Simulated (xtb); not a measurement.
Frequency calculation of TiO2

- system: TiO2, SMILES [O]=[Ti]=[O]
- method: GFN2-xTB (xtb 6.7.1 later snapshot)

The geometry was optimised with GFN2-xTB.

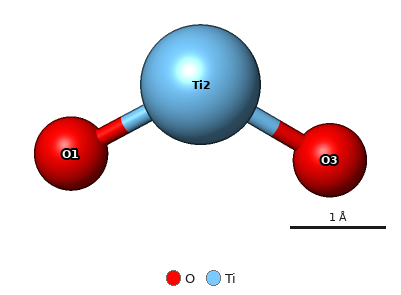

**Figure 1.** The structure as given in the input (ball-and-stick view, seen at a tilt; atoms are numbered from 1 in the order of the input). Sticks mark near contacts. Bond lengths as drawn: O–Ti 1.63 Å.

## Results in brief

```csv
quantity,value
outcome,converged
electrons treated,16
total energy,−9.647781 hartree
dispersion energy,−0.001115 hartree
basis functions,18
HOMO,−11.42 eV
LUMO,−9.70 eV
zero-point energy,0.004361 hartree
dipole moment,8.42 D
"wavenumbers, lowest and highest",274 and 830 cm⁻¹
hardware,"1 thread of Arm Neoverse N1, 98 GiB of memory available, shared host"
peak memory,0.073 GiB
```

## Input (start.xyz)
```
3

O      0.934268     0.931562     0.455508
Ti     0.132069    -0.481236     0.324367
O     -1.066437    -0.450325    -0.779875
```

Launched with:
```bash
xtb start.xyz --raman --hess --ptb -P 1 > out.txt 2> xtb.err
```

## What the program printed
```
* xtb version 6.7.1
   ID    Z sym.   atoms
    1    8 O      1, 3
    2   22 Ti     2

           -------------------------------------------------
          |                Calculation Setup                |
           -------------------------------------------------

          program call               : xtb start.xyz --raman --hess --ptb -P 1
          coordinate file            : start.xyz
          omp threads                :                     1

           -------------------------------------------------
          |                 G F N 2 - x T B                 |
           -------------------------------------------------

      * Hamiltonian:
        H0-scaling (s, p, d)           1.850000    2.230000    2.230000
        zeta-weighting                 0.500000
      * Dispersion:
        s8                             2.700000
        a1                             0.520000
        a2                             5.000000
        s9                             5.000000
      * Repulsion:
        kExp                           1.500000    1.000000
        rExp                           1.000000
      * Coulomb:
        alpha                          2.000000
        third order                    shell-resolved
        anisotropic                    true
        a3                             3.000000
        a5                             4.000000
        cn-shift                       1.200000
        cn-exp                         4.000000
        max-rad                        5.000000

          ...................................................
          :                      SETUP                      :
          :.................................................:
          :  # basis functions                  18          :
          :  # atomic orbitals                  17          :
          :  # shells                            7          :
          :  # electrons                        16          :
          :  max. iterations                   250          :
          :  Hamiltonian                  GFN2-xTB          :
          :  restarted?                      false          :
          :  GBSA solvation                  false          :
          :  PC potential                    false          :
          :  electronic temp.          300.0000000     K    :
          :  accuracy                    1.0000000          :
          :  -> integral cutoff          0.2500000E+02      :
          :  -> integral neglect         0.1000000E-07      :
          :  -> SCF convergence          0.1000000E-05 Eh   :
          :  -> wf. convergence          0.1000000E-03 e    :
          :  Broyden damping             0.4000000          :
          :  net charge                          0          :
          :  unpaired electrons                  0          :
          ...................................................

 iter      E             dE          RMSdq      gap      omega  full diag
   1     -9.6216969 -0.962170E+01  0.198E+01    1.12       0.0  T
   2     -9.6534614 -0.317644E-01  0.111E+01    2.73       1.0  T
   3     -9.6141657  0.392956E-01  0.720E+00    0.80       1.0  T
   4     -9.6986742 -0.845085E-01  0.171E+00    1.84       1.0  T
   5     -9.6998699 -0.119572E-02  0.722E-01    1.68       1.0  T
   6     -9.6999300 -0.600620E-04  0.114E-01    1.71       1.0  T
   7     -9.6999301 -0.828355E-07  0.493E-02    1.71       1.2  T
   8     -9.6999335 -0.337538E-05  0.779E-03    1.72       7.4  T
   9     -9.6999335  0.177043E-08  0.512E-03    1.72      11.3  T
  10     -9.6999335 -0.568580E-07  0.107E-03    1.72      53.8  T
  11     -9.6999335 -0.159854E-08  0.631E-04    1.72      91.5  T
  12     -9.6999335 -0.718661E-09  0.456E-05    1.72    1266.7  T

   *** convergence criteria satisfied after 12 iterations ***

         #    Occupation            Energy/Eh            Energy/eV
      -------------------------------------------------------------
         1        2.0000           -0.7103586             -19.3298
         2        2.0000           -0.6500128             -17.6877
         3        2.0000           -0.4883864             -13.2897
         4        2.0000           -0.4584165             -12.4741
         5        2.0000           -0.4492661             -12.2252
         6        2.0000           -0.4317426             -11.7483
         7        2.0000           -0.4292088             -11.6794
         8        2.0000           -0.4195018             -11.4152 (HOMO)
         9                         -0.3563674              -9.6973 (LUMO)
        10                         -0.3125974              -8.5062
        11                         -0.2928873              -7.9699
        12                         -0.2693269              -7.3288
        13                         -0.2021680              -5.5013
       ...                                ...                  ...
        17                          0.3782330              10.2922
      -------------------------------------------------------------
                  HL-Gap            0.0631344 Eh            1.7180 eV
             Fermi-level           -0.3879346 Eh          -10.5562 eV

 SCC (total)                   0 d,  0 h,  0 min,  0.003 sec
 SCC setup                      ...        0 min,  0.000 sec (  2.480%)
 Dispersion                     ...        0 min,  0.000 sec (  0.751%)
 classical contributions        ...        0 min,  0.000 sec (  0.167%)
 integral evaluation            ...        0 min,  0.000 sec ( 13.410%)
 iterations                     ...        0 min,  0.002 sec ( 63.715%)
 molecular gradient             ...        0 min,  0.000 sec ( 16.790%)
 printout                       ...        0 min,  0.000 sec (  2.235%)

         :::::::::::::::::::::::::::::::::::::::::::::::::::::
         ::                     SUMMARY                     ::
         :::::::::::::::::::::::::::::::::::::::::::::::::::::
         :: total energy              -9.647781301585 Eh    ::
         :: gradient norm              0.000004184403 Eh/a0 ::
         :: HOMO-LUMO gap              1.717973494427 eV    ::
         ::.................................................::
         :: SCC energy                -9.699933512722 Eh    ::
         :: -> isotropic ES            0.089279975790 Eh    ::
         :: -> anisotropic ES          0.014248218498 Eh    ::
         :: -> anisotropic XC         -0.004183423546 Eh    ::
         :: -> dispersion             -0.001114774120 Eh    ::
         :: repulsion energy           0.052152211137 Eh    ::
         :: add. restraining           0.000000000000 Eh    ::
         :: total charge               0.000000000000 e     ::
         :::::::::::::::::::::::::::::::::::::::::::::::::::::

           -------------------------------------------------
          |                Numerical Hessian                |
           -------------------------------------------------
step length          :   0.00500
SCC accuracy         :   0.30000
Hessian scale factor :   1.00000
frozen atoms in %    :   0.00000    0
RMS gradient         :   0.00000
estimated CPU  time      0.00 min
Hessian matrix computed using GFN2-xTB.

           -------------------------------------------------
          |                      P T B                      |
           -------------------------------------------------

                              @@@ @

Calculating vibrational intensities using PTB ...
estimated CPU  time      0.00 min
... done.

writing file <hessian>, containing the non-mass-weighted Hessian matrix in atomic units (Eₕ/Bohr²).

 projected vibrational frequencies (cm⁻¹)
eigval :       -0.00    -0.00    -0.00     0.00     0.00     0.00
eigval :      273.79   810.25   830.15
           -------------------------------------------------
          |                Property Printout                |
           -------------------------------------------------

    * Orbital Energies and Occupations

         #    Occupation            Energy/Eh            Energy/eV
      -------------------------------------------------------------
         1        2.0000           -0.7103586             -19.3298
         2        2.0000           -0.6500128             -17.6877
         3        2.0000           -0.4883864             -13.2897
         4        2.0000           -0.4584165             -12.4741
         5        2.0000           -0.4492661             -12.2252
         6        2.0000           -0.4317426             -11.7483
         7        2.0000           -0.4292088             -11.6794
         8        2.0000           -0.4195018             -11.4152 (HOMO)
         9                         -0.3563674              -9.6973 (LUMO)
        10                         -0.3125974              -8.5062
        11                         -0.2928873              -7.9699
        12                         -0.2693269              -7.3288
        13                         -0.2021680              -5.5013
        14                         -0.0878666              -2.3910
        15                         -0.0554123              -1.5078
        16                          0.2752912               7.4911
        17                          0.3782330              10.2922
      -------------------------------------------------------------
                  HL-Gap            0.0631344 Eh            1.7180 eV
             Fermi-level           -0.3879346 Eh          -10.5562 eV

     #   Z          covCN         q      C6AA      α(0)
     1   8          0.727    -0.522    24.353     6.613
     2  22          1.454     1.045   201.467    34.752
     3   8          0.727    -0.522    24.353     6.613

 Mol. C6AA /au·bohr⁶  :        546.646882
 Mol. C8AA /au·bohr⁸  :      37984.672825
 Mol. α(0) /au        :         47.978061

Wiberg/Mayer (AO) data.
largest (>0.10) Wiberg bond orders for each atom

 ---------------------------------------------------------------------------
     #   Z sym  total        # sym  WBO       # sym  WBO       # sym  WBO
 ---------------------------------------------------------------------------
     1   8      2.254 --     2      2.087     3      0.167
     2  22      4.174 --     3      2.087     1      2.087
     3   8      2.254 --     2      2.087     1      0.167
 ---------------------------------------------------------------------------

Topologies differ in total number of bonds
Writing topology from bond orders to xtbtopo.mol
Molecule has the following symmetry elements: (C2) 2*(sigma)
It seems to be the C2v point group

molecular dipole:
                 x           y           z       tot (Debye)
 q only:        0.391      -1.425       0.961
   full:        0.735      -2.679       1.806       8.423
molecular quadrupole (traceless):
                xx          xy          yy          xz          yz          zz
 q only:       -2.554      -4.135       1.274      -3.278      -3.044       1.280
  q+dip:       -4.165      -5.393       2.939      -3.008      -5.456       1.227
   full:       -4.450      -6.608       2.600      -4.679      -5.521       1.850

           -------------------------------------------------
          |               Frequency Printout                |
           -------------------------------------------------
 projected vibrational frequencies (cm⁻¹)
eigval :       -0.00    -0.00    -0.00     0.00     0.00     0.00
eigval :      273.79   810.25   830.15
 reduced masses (amu)
    1:     19.65    2:     20.65    3:     30.55    4:     16.70    5:     22.07    6:     23.31
    7:     19.07    8:     17.89    9:     20.31
 IR intensities (km·mol⁻¹)
    1:     83.71    2:     23.07    3:     35.76    4:     42.82    5:     17.61    6:      0.97
    7:     30.69    8:    100.47    9:    272.25
 Raman intensities (Ä⁴*amu⁻¹)
    1:      2.82    2:      1.30    3:      0.85    4:      3.53    5:      1.01    6:      0.58
    7:      8.33    8:     26.42    9:      7.60
 output can be read by thermo (or use thermo option).
 writing <g98.out> molden fake output.
 recommended (thermochemical) frequency scaling factor: 1.0
           -------------------------------------------------
          |             Thermodynamic Functions             |
           -------------------------------------------------

c2v symmetry found (for desy threshold:  0.10E+00) used in thermo

          ...................................................
          :                      SETUP                      :
          :.................................................:
          :  # frequencies                           3      :
          :  # imaginary freq.                       0      :
          :  linear?                             false      :
          :  only rotor calc.                    false      :
          :  symmetry                              c2v      :
          :  rotational number                       2      :
          :  scaling factor                  1.0000000      :
          :  rotor cutoff                   50.0000000 cm⁻¹ :
          :  imag. cutoff                  -20.0000000 cm⁻¹ :
          :.................................................:

    mode    ω/cm⁻¹     T·S(HO)/kcal·mol⁻¹    T·S(FR)/kcal·mol⁻¹   T·S(vib)
   ------------------------------------------------------------------------
       1    273.79    -0.46874 ( 99.89%)    -0.55247 (  0.11%)    -0.46883
   ------------------------------------------------------------------------

   temp. (K)  partition function   enthalpy   heat capacity  entropy
                                   cal/mol     cal/K/mol   cal/K/mol   J/K/mol
 298.15  VIB   1.42                  376.250      2.957      1.956
         ROT  0.996E+04              888.727      2.981     21.276
         INT  0.141E+05             1264.978      5.938     23.232
         TR   0.218E+26             1481.212      4.968     39.048
         TOT                        2746.1902    10.9060    62.2798   260.5786

       T/K    H(0)-H(T)+PV         H(T)/Eh          T*S/Eh         G(T)/Eh
   ------------------------------------------------------------------------
    298.15    0.437633E-02    0.873718E-02    0.295911E-01   -0.208540E-01
   ------------------------------------------------------------------------

         :::::::::::::::::::::::::::::::::::::::::::::::::::::
         ::                  THERMODYNAMIC                  ::
         :::::::::::::::::::::::::::::::::::::::::::::::::::::
         :: total free energy          -9.668635258622 Eh   ::
         ::.................................................::
         :: total energy               -9.647781301585 Eh   ::
         :: zero point energy           0.004360848386 Eh   ::
         :: G(RRHO) w/o ZPVE           -0.025214805423 Eh   ::
         :: G(RRHO) contrib.           -0.020853957037 Eh   ::
         :::::::::::::::::::::::::::::::::::::::::::::::::::::

           -------------------------------------------------
          | TOTAL ENERGY               -9.647781301585 Eh   |
          | TOTAL ENTHALPY             -9.639044120501 Eh   |
          | TOTAL FREE ENERGY          -9.668635258622 Eh   |
          | GRADIENT NORM               0.000004192466 Eh/α |
          | HOMO-LUMO GAP               1.717974060126 eV   |
           -------------------------------------------------

------------------------------------------------------------------------
------------------------------------------------------------------------
 total:
 *  cpu-time:     0 d,  0 h,  0 min,  0.282 sec
 * ratio c/w:     1.000 speedup
 SCF:
 *  cpu-time:     0 d,  0 h,  0 min,  0.003 sec
 * ratio c/w:     1.000 speedup
 analytical hessian:
 *  cpu-time:     0 d,  0 h,  0 min,  0.269 sec
 * ratio c/w:     1.000 speedup
```

## File vibspectrum
```
$vibrational spectrum
#  mode     symmetry     wave number   IR intensity   Raman activity   Raman scatt. cross-section   selection rules
#                           (cm⁻¹)      (km*mol⁻¹)      (Å⁴*amu⁻¹)             (Å²*sr⁻¹)              IR     RAMAN
     1                      -0.00         0.00000         0.00000             0.00000E+00              -       -
     2                      -0.00         0.00000         0.00000             0.00000E+00              -       -
     3                      -0.00         0.00000         0.00000             0.00000E+00              -       -
     4                       0.00         0.00000         0.00000             0.00000E+00              -       -
     5                       0.00         0.00000         0.00000             0.00000E+00              -       -
     6                       0.00         0.00000         0.00000             0.00000E+00              -       -
     7        a            273.79        30.69232         8.32842             0.32653E-13             YES     YES
     8        a            810.25       100.47360        26.41886             0.23375E-13             YES     YES
     9        a            830.15       272.24860         7.60134             0.65241E-14             YES     YES
$end
```

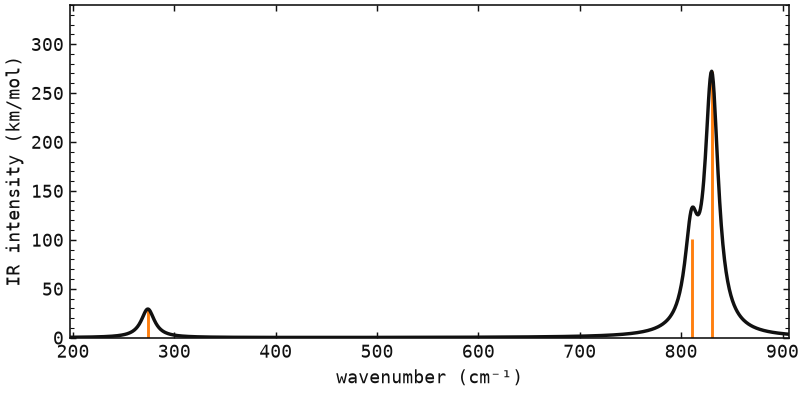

**Figure 2.** Harmonic infrared spectrum, unscaled: sticks (degenerate modes added up, dark ones marked on the axis) with a Lorentzian envelope of 16 cm⁻¹ full width, scaled to the tallest stick. 3 modes from 274 to 830 cm⁻¹, none imaginary. The strongest line is at 830 cm⁻¹ (272 km/mol). All modes, in cm⁻¹ (km/mol): 274 (31), 810 (100), 830 (272).

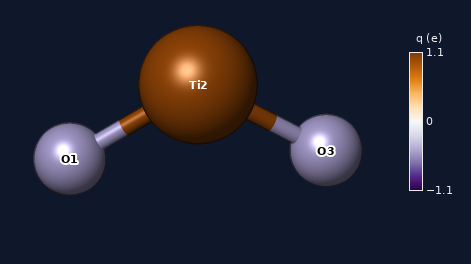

**Figure 3.** Mulliken charges, as the colour of each atom (ball-and-stick view, seen at a tilt; atoms are numbered from 1 in the order of the input). By element: O −0.52 and Ti +1.04 e.
